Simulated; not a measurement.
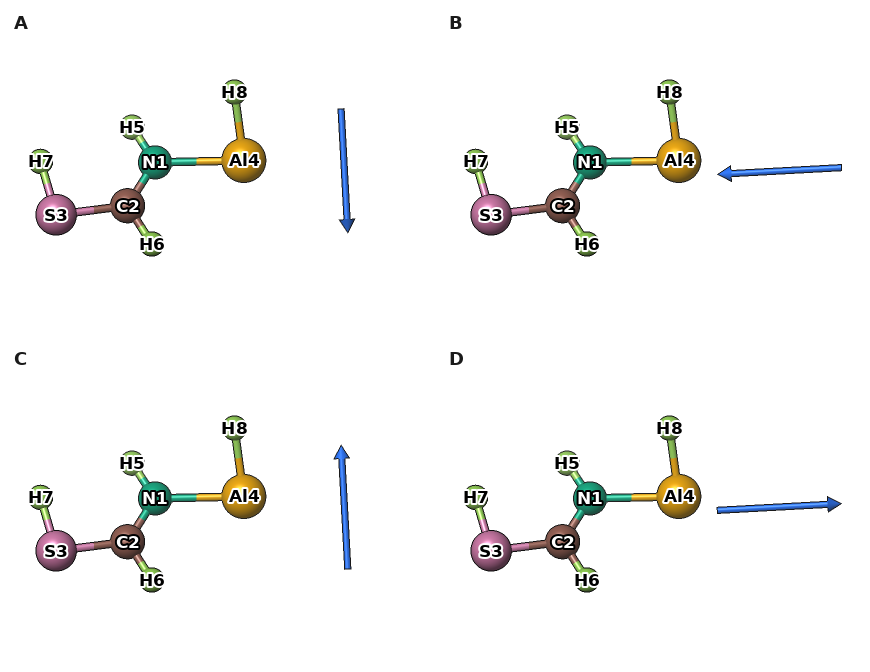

The same molecule four times, each with an arrow. Computed geometry: PBE0-D4/def2-TZVP optimisation. No frequency run is at hand to confirm it as a minimum. Level of theory: RKS PBE0-D4/def2-TZVP.

> Which arrow points along the dipole moment, from the negative to the positive end?

B. The dipole moment is 6.09 D; it points from the side of Al4, H8 to the side of H7 (the outermost atoms at the two ends).

Time and hardware: the PBE0-D4/def2-TZVP run behind this (8 atoms in its input) took 57 s on 2 threads of Arm Neoverse V2. The host was shared, so the time is rough. The program was a development build.
